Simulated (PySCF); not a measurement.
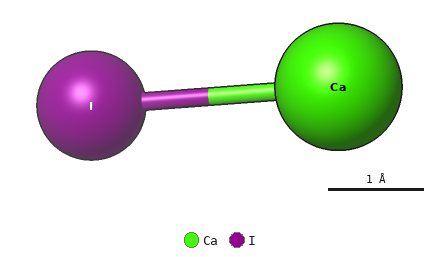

Fig. 1: The input geometry (ball-and-stick view, seen at a tilt). Sticks mark near contacts. Bond lengths as drawn: Ca–I 2.70 Å.

## Single-point calculation of CaI (charge +1)

- system: CaI, charge +1
- method: UHF/ano-rcc-vdzp (PySCF 2.14.0)

### Input
```python
from pyscf import gto, scf

mol = gto.M(
    atom='Ca 0 0 0; I 0 0 2.697',
    basis='ano-rcc-vdzp',
    charge=1,
    spin=0,
    verbose=4,
)
mf = scf.UHF(mol)
mf = mf.sfx2c1e()
mf.kernel()
mf.dip_moment()
print('orbital energies (hartree):', [e[max(0, n-3):n+3].round(4) for e, n in zip(mf.mo_energy, mol.nelec)])
```

Command:
```bash
OMP_NUM_THREADS=1 python input.py
```

### The program's output
```
PySCF version 2.14.0

[INPUT] verbose = 4
[INPUT] num. atoms = 2
[INPUT] num. electrons = 72
[INPUT] charge = 1
[INPUT] spin (= nelec alpha-beta = 2S) = 0
[INPUT] symmetry False subgroup None
[INPUT] Mole.unit = angstrom
[INPUT] Symbol           X                Y                Z      unit          X                Y                Z       unit  Magmom
[INPUT]  1 Ca     0.000000000000   0.000000000000   0.000000000000 AA    0.000000000000   0.000000000000   0.000000000000 Bohr   0.0
[INPUT]  2 I      0.000000000000   0.000000000000   2.697000000000 AA    0.000000000000   0.000000000000   5.096591357952 Bohr   0.0

nuclear repulsion = 207.982144447608
number of shells = 7
number of NR pGTOs = 277
number of NR cGTOs = 65
basis = ano-rcc-vdzp
ecp = {}

******** <class 'pyscf.x2c.sfx2c1e.sfX2C1eUHF'> ********
method = sfX2C1eUHF
initial guess = minao
damping factor = 0
level_shift factor = 0
DIIS = <class 'pyscf.scf.diis.CDIIS'>
diis_start_cycle = 1
diis_space = 8
diis_damp = 0
SCF conv_tol = 1e-09
SCF conv_tol_grad = None
SCF max_cycles = 50
direct_scf = True
direct_scf_tol = 1e-13
number electrons alpha = 36  beta = 36

******** <class 'pyscf.x2c.sfx2c1e.SpinFreeX2CHelper'> ********
approx = 1e
xuncontract = 1
Set gradient conv threshold to 3.16228e-05
init E= -7792.51863520765
  alpha nocc = 36  HOMO = -0.373256048354924  LUMO = -0.129600374534935
  beta  nocc = 36  HOMO = -0.373256048354912  LUMO = -0.129600374534935
  HOMO = -0.373256048355  LUMO = -0.129600374535  gap/eV = 6.63021
cycle= 1 E= -7792.12261006162  delta_E= 0.396  |g|= 0.157  |ddm|= 1.49
  alpha nocc = 36  HOMO = -0.477112996146887  LUMO = -0.230947936310728
  beta  nocc = 36  HOMO = -0.4771129961469  LUMO = -0.230947936310728
  HOMO = -0.477112996147  LUMO = -0.230947936311  gap/eV = 6.69849
cycle= 2 E= -7792.14259056661  delta_E= -0.02  |g|= 0.0981  |ddm|= 0.267
  alpha nocc = 36  HOMO = -0.492862434891409  LUMO = -0.218976170682611
  beta  nocc = 36  HOMO = -0.492862434891381  LUMO = -0.218976170682611
  HOMO = -0.492862434891  LUMO = -0.218976170683  gap/eV = 7.45282
cycle= 3 E= -7792.14531136845  delta_E= -0.00272  |g|= 0.0135  |ddm|= 0.058
  alpha nocc = 36  HOMO = -0.494838221175963  LUMO = -0.214719138665189
  beta  nocc = 36  HOMO = -0.494838221175952  LUMO = -0.214719138665189
  HOMO = -0.494838221176  LUMO = -0.214719138665  gap/eV = 7.62243
cycle= 4 E= -7792.14558342668  delta_E= -0.000272  |g|= 0.00486  |ddm|= 0.0315
  alpha nocc = 36  HOMO = -0.492918423122093  LUMO = -0.214524731524774
  beta  nocc = 36  HOMO = -0.492918423122083  LUMO = -0.214524731524774
  HOMO = -0.492918423122  LUMO = -0.214524731525  gap/eV = 7.57548
cycle= 5 E= -7792.14564014759  delta_E= -5.67e-05  |g|= 0.00199  |ddm|= 0.0169
  alpha nocc = 36  HOMO = -0.49281285310911  LUMO = -0.214784324606651
  beta  nocc = 36  HOMO = -0.492812853109116  LUMO = -0.214784324606651
  HOMO = -0.492812853109  LUMO = -0.214784324607  gap/eV = 7.56554
cycle= 6 E= -7792.14564956172  delta_E= -9.41e-06  |g|= 0.000734  |ddm|= 0.00745
  alpha nocc = 36  HOMO = -0.492494482959571  LUMO = -0.214918129600235
  beta  nocc = 36  HOMO = -0.492494482959555  LUMO = -0.214918129600235
  HOMO = -0.49249448296  LUMO = -0.2149181296  gap/eV = 7.55324
cycle= 7 E= -7792.14565144815  delta_E= -1.89e-06  |g|= 0.000147  |ddm|= 0.00469
  alpha nocc = 36  HOMO = -0.492487242817785  LUMO = -0.21494357260608
  beta  nocc = 36  HOMO = -0.492487242817782  LUMO = -0.21494357260608
  HOMO = -0.492487242818  LUMO = -0.214943572606  gap/eV = 7.55235
cycle= 8 E= -7792.14565148648  delta_E= -3.83e-08  |g|= 3.03e-05  |ddm|= 0.000622
  alpha nocc = 36  HOMO = -0.49248940977896  LUMO = -0.214944377133309
  beta  nocc = 36  HOMO = -0.492489409778972  LUMO = -0.214944377133309
  HOMO = -0.492489409779  LUMO = -0.214944377133  gap/eV = 7.55239
cycle= 9 E= -7792.14565148785  delta_E= -1.37e-09  |g|= 5.75e-06  |ddm|= 8.69e-05
  alpha nocc = 36  HOMO = -0.492489711913327  LUMO = -0.214944102391605
  beta  nocc = 36  HOMO = -0.492489711913362  LUMO = -0.214944102391605
  HOMO = -0.492489711913  LUMO = -0.214944102392  gap/eV = 7.55240
cycle= 10 E= -7792.14565148788  delta_E= -3.27e-11  |g|= 1e-06  |ddm|= 1.04e-05
  alpha nocc = 36  HOMO = -0.492489710895624  LUMO = -0.214944111820517
  beta  nocc = 36  HOMO = -0.49248971089566  LUMO = -0.214944111820517
  HOMO = -0.492489710896  LUMO = -0.214944111821  gap/eV = 7.55240
```

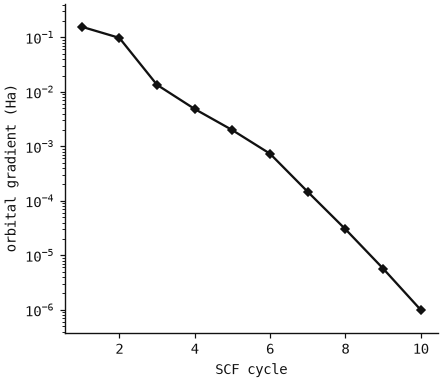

Fig. 2: Convergence of the self-consistent field: orbital gradient against the SCF cycle. The residual falls at every step.

```
Extra cycle  E= -7792.14565148789  delta_E= -3.64e-12  |g|= 3.8e-07  |ddm|= 1.88e-06
converged SCF energy = -7792.14565148789  <S^2> = -2.8421709e-14  2S+1 = 1
Dipole moment(X, Y, Z, Debye): -0.00000, -0.00000, -7.46134
orbital energies (hartree): [array([-0.5286, -0.4925, -0.4925, -0.2149, -0.1263, -0.1263]), array([-0.5286, -0.4925, -0.4925, -0.2149, -0.1263, -0.1263])]
```

### Results in brief

```csv
quantity,value
outcome,converged
SCF energy,−7792.145651 hartree
hardware,"1 CPU thread, shared host"
wall time,10 s
```

Hardware used: one thread of Arm Neoverse V1. The machine was shared with other jobs.
